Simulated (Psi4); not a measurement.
# Run report: AlHSF2, single-point calculation

- system: AlHSF2
- method: r2SCAN/cc-pVTZ, RKS (Psi4 1.11)

The geometry comes from this level: PBE0-D4/def2-TZVP.

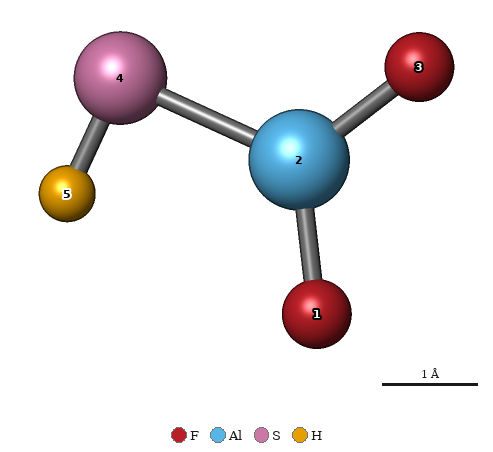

The structure (ball-and-stick view, seen at a tilt; atoms are numbered from 1 in the order of the input). Sticks mark near contacts. Bond lengths as drawn: Al–F 1.64 Å, Al–S 2.15 Å and H–S 1.35 Å.

Input (run.py):
```python
import psi4

psi4.set_memory(1600000000)
psi4.set_num_threads(1)
psi4.core.set_output_file('alf2hs.out', False)

molecule = psi4.geometry("""
0 1
F      0.892200     0.387900     1.495500
Al     0.340300    -0.464700     0.211000
F      0.820600    -2.015600     0.014600
S     -1.003400     0.425700    -1.216000
H     -0.999700     1.593000    -0.546400
symmetry c1
""")

options = {'basis': 'cc-pVTZ', 'reference': 'rks', 'scf_type': 'df'}
psi4.set_options(options)

energy_value = psi4.energy('R2SCAN')
print(f'R2SCAN energy: {energy_value:.10f} Eh')
```

Command:
```bash
python run.py
```

Output:
```
=> Loading Basis Set <=

    Name: CC-PVTZ
    Role: ORBITAL
    Keyword: BASIS

         ---------------------------------------------------------
                                   SCF
                              RKS Reference
                        1 Threads,   1525 MiB Core
         ---------------------------------------------------------

  ==> Geometry <==

    Molecular point group: c1
    Full point group: C1

    Geometry (in Angstrom), charge = 0, multiplicity = 1:

       Center              X                  Y                   Z               Mass
    ------------   -----------------  -----------------  -----------------  -----------------
         F            0.804060569319     0.676247825577     1.547012979869    18.998403162730
         AL           0.252160569319    -0.176352174423     0.262512979869    26.981538530000
         F            0.732460569319    -1.727252174423     0.066112979869    18.998403162730
         S           -1.091539430681     0.714047825577    -1.164487020131    31.972071174400
         H           -1.087839430681     1.881347825577    -0.494887020131     1.007825032230

  Running in c1 symmetry.

  Rotational constants: A =      0.21747  B =      0.10339  C =      0.07008 [cm^-1]
  Rotational constants: A =   6519.54740  B =   3099.58163  C =   2100.80044 [MHz]
  Nuclear repulsion =  199.896858416041425

  Charge       = 0
  Multiplicity = 1
  Electrons    = 48
  Nalpha       = 24
  Nbeta        = 24

  ==> Algorithm <==

  SCF Algorithm Type is DF.
  DIIS enabled.
  MOM disabled.
  Fractional occupation disabled.
  Guess Type is SAD.
  Energy threshold   = 1.00e-06
  Density threshold  = 1.00e-06
  Integral threshold = 1.00e-12

  ==> Primary Basis <==

  Basis Set: CC-PVTZ
    Blend: CC-PVTZ
    Number of shells: 50
    Number of basis functions: 142
    Number of Cartesian functions: 163
    Spherical Harmonics?: true
    Max angular momentum: 3

  ==> DFT Potential <==

   => LibXC <=

    Version 7.1.2

   => Composite Functional: R2SCAN <=

    r2SCAN Meta-GGA XC Functional  (0.1021/acs.jpclett.0c02405)

    Deriv               =              1
    GGA                 =           TRUE
    Meta                =           TRUE

    Exchange Hybrid     =          FALSE
    MP2 Hybrid          =          FALSE

   => Exchange Functionals <=

    1.0000   XC_MGGA_X_R2SCAN

   => Correlation Functionals <=

    1.0000   XC_MGGA_C_R2SCAN

   => LibXC Density Thresholds  <==

    XC_MGGA_C_R2SCAN:  1.00E-15
    XC_MGGA_X_R2SCAN:  1.00E-11

   => Molecular Quadrature <=

    Radial Scheme          =       TREUTLER
    Pruning Scheme         =           NONE
    Nuclear Scheme         =       TREUTLER

    Blocking Scheme        =         OCTREE
    BS radius alpha        =              1
    Pruning alpha          =              1
    Radial Points          =             75
    Spherical Points       =            302
    Total Points           =         108814
    Total Blocks           =            879
    Max Points             =            256
    Max Functions          =            142
    Weights Tolerance      =       1.00E-15

   => Loading Basis Set <=

    Name: (CC-PVTZ AUX)
    Role: JKFIT
    Keyword: DF_BASIS_SCF

  ==> Integral Setup <==

  DFHelper Memory: AOs need 0.068 GiB; user supplied 0.289 GiB.
  SCF_SUBTYPE=INCORE selected. In-core MEM_DF algorithm will be used.
  Using in-core AOs.

  ==> MemDFJK: Density-Fitted J/K Matrices <==

    J tasked:                   Yes
    K tasked:                    No
    wK tasked:                   No
    Memory [MiB]:               296
    Algorithm:                 Core
    Schwarz Cutoff:           1E-12
    Mask sparsity (%):       2.9062
    Fitting Condition:        1E-10

   => Auxiliary Basis Set <=

  Basis Set: (CC-PVTZ AUX)
    Blend: CC-PVTZ-JKFIT
    Number of shells: 134
    Number of basis functions: 430
    Number of Cartesian functions: 517
    Spherical Harmonics?: true
    Max angular momentum: 4

  Cached 100.0% of DFT collocation blocks in 0.828 [GiB].

  Minimum eigenvalue in the overlap matrix is 3.1867996882E-03.
  Reciprocal condition number of the overlap matrix is 6.5221432493E-04.
    Using symmetric orthogonalization.

  ==> Pre-Iterations <==

  SCF Guess: Superposition of Atomic Densities via on-the-fly atomic UHF (no occupation information).

   -------------------------
    Irrep   Nso     Nmo
   -------------------------
     A        142     142
   -------------------------
    Total     142     142
   -------------------------

  ==> Iterations <==

                           Total Energy        Delta E     RMS |[F,P]|

   @DF-RKS iter SAD:  -840.45310231128201   -8.40453e+02   0.00000e+00
   @DF-RKS iter   1:  -840.87915565463993   -4.26053e-01   5.58112e-03 DIIS/ADIIS
   @DF-RKS iter   2:  -840.51198351730920    3.67172e-01   9.60018e-03 DIIS/ADIIS
   @DF-RKS iter   3:  -841.07006306254266   -5.58080e-01   1.19063e-03 DIIS/ADIIS
   @DF-RKS iter   4:  -841.08170687618269   -1.16438e-02   2.39187e-04 DIIS/ADIIS
   @DF-RKS iter   5:  -841.08219464542071   -4.87769e-04   9.94762e-05 DIIS
   @DF-RKS iter   6:  -841.08230052540148   -1.05880e-04   2.96849e-05 DIIS
   @DF-RKS iter   7:  -841.08230949810559   -8.97270e-06   7.95456e-06 DIIS
   @DF-RKS iter   8:  -841.08230993490497   -4.36799e-07   3.94015e-06 DIIS
   @DF-RKS iter   9:  -841.08231003870617   -1.03801e-07   6.22233e-07 DIIS
  Energy and wave function converged.

  ==> Post-Iterations <==

   Electrons on quadrature grid:
      Ntotal   =   48.0000196259 ; deviation = 1.963e-05

    Orbital Energies [Eh]
    ---------------------

    Doubly Occupied:

       1A    -88.578443     2A    -55.823048     3A    -24.471979
       4A    -24.470703     5A     -7.873196     6A     -5.818876
       7A     -5.815197     8A     -5.812196     9A     -4.120431
      10A     -2.662503    11A     -2.655772    12A     -2.655355
      13A     -1.128529    14A     -1.120750    15A     -0.709638
      16A     -0.452683    17A     -0.420075    18A     -0.405219
      19A     -0.393493    20A     -0.391621    21A     -0.380027
      22A     -0.369411    23A     -0.323653    24A     -0.271930

    Virtual:

      25A     -0.053425    26A     -0.023526    27A     -0.012158
      28A      0.046276    29A      0.084413    30A      0.134839
      31A      0.154440    32A      0.172653    33A      0.173168
      34A      0.197736    35A      0.212926    36A      0.238071
      37A      0.262981    38A      0.303533    39A      0.316049
      40A      0.342073    41A      0.381304    42A      0.401030
      43A      0.429013    44A      0.478342    45A      0.489594
      46A      0.515476    47A      0.611519    48A      0.659349
      49A      0.670996    50A      0.697021    51A      0.701862
      52A      0.719889    53A      0.783139    54A      0.816086
      55A      0.831780    56A      0.853083    57A      0.859605
      58A      0.880647    59A      0.910602    60A      0.933020
      61A      0.947324    62A      0.971524    63A      0.978444
      64A      1.001026    65A      1.088167    66A      1.102910
      67A      1.124722    68A      1.165299    69A      1.285147
      70A      1.521812    71A      1.542552    72A      1.556431
      73A      1.611800    74A      1.633198    75A      1.652561
      76A      1.703438    77A      1.718539    78A      1.824670
      79A      1.867486    80A      1.874371    81A      1.907576
      82A      1.915743    83A      1.995839    84A      2.017002
      85A      2.026100    86A      2.069012    87A      2.084850
      88A      2.114119    89A      2.245368    90A      2.275040
      91A      2.351114    92A      2.382928    93A      2.392976
      94A      2.427888    95A      2.454119    96A      2.551855
      97A      2.642272    98A      2.817073    99A      2.874936
     100A      2.928324   101A      3.204156   102A      3.391817
     103A      3.450956   104A      3.704646   105A      3.837727
     106A      3.968742   107A      4.133641   108A      4.197994
     109A      4.421121   110A      4.678194   111A      4.711847
     112A      4.799702   113A      4.816900   114A      4.994815
     115A      5.031364   116A      5.627163   117A      6.956461
     118A      6.958424   119A      6.960062   120A      6.971826
     121A      6.972827   122A      6.974084   123A      6.975136
     124A      6.978969   125A      6.981002   126A      6.982117
     127A      6.992969   128A      6.994279   129A      7.002224
     130A      7.021758   131A      8.350720   132A      8.390719
     133A      8.422151   134A      8.439165   135A      8.598808
     136A      8.599124   137A      8.638626   138A      8.677395
     139A      8.694363   140A      8.889066   141A     11.250210
     142A     11.291791

    Final Occupation by Irrep:
              A
    DOCC [    24 ]
    NA   [    24 ]
    NB   [    24 ]

  @DF-RKS Final Energy:  -841.08231003870617

   => Energetics <=

    Nuclear Repulsion Energy =            199.8968584160414252
    One-Electron Energy =               -1565.7730620599152189
    Two-Electron Energy =                 590.4771627748345963
    DFT Exchange-Correlation Energy =     -65.6832691696669571
    Empirical Dispersion Energy =           0.0000000000000000
    VV10 Nonlocal Energy =                  0.0000000000000000
    Total Energy =                       -841.0823100387061686

Computation Completed

Properties will be evaluated at   0.000000,   0.000000,   0.000000 [a0]

Properties computed using the SCF density matrix

 Multipole Moments:

 ------------------------------------------------------------------------------------
     Multipole            Electronic (a.u.)      Nuclear  (a.u.)        Total (a.u.)
 ------------------------------------------------------------------------------------

 L = 1.  Multiply by 2.5417464519 to convert [e a0] to [Debye]
 Dipole X            :          2.4962919           -2.7319632           -0.2356713
 Dipole Y            :         -2.5049773            2.9375710            0.4325937
 Dipole Z            :          2.1669574           -2.2598799           -0.0929226
 Magnitude           :                                                    0.5013112

 ------------------------------------------------------------------------------------

	total time  =          9 seconds =       0.15 minutes
```

Standard output:
```
R2SCAN energy: -841.0823100387 Eh
```

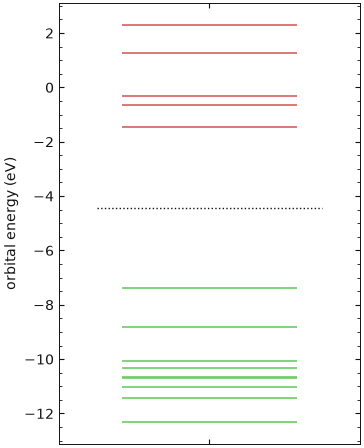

Orbital energies near the frontier; the dotted line parts filled from empty levels, and levels within 0.02 eV of each other stand side by side. Highest filled −7.40 eV, lowest empty −1.45 eV, 5.95 eV apart.

Summary:

- outcome: converged
- total energy: −841.082310 hartree
- basis functions: 142
- HOMO: −7.40 eV
- LUMO: −1.45 eV
- dipole moment: 1.27 D
- hardware: 1 thread of Intel Xeon (Granite Rapids), 16 GiB of memory available, shared host
- wall time: 10 s
- peak memory: 1.2 GiB
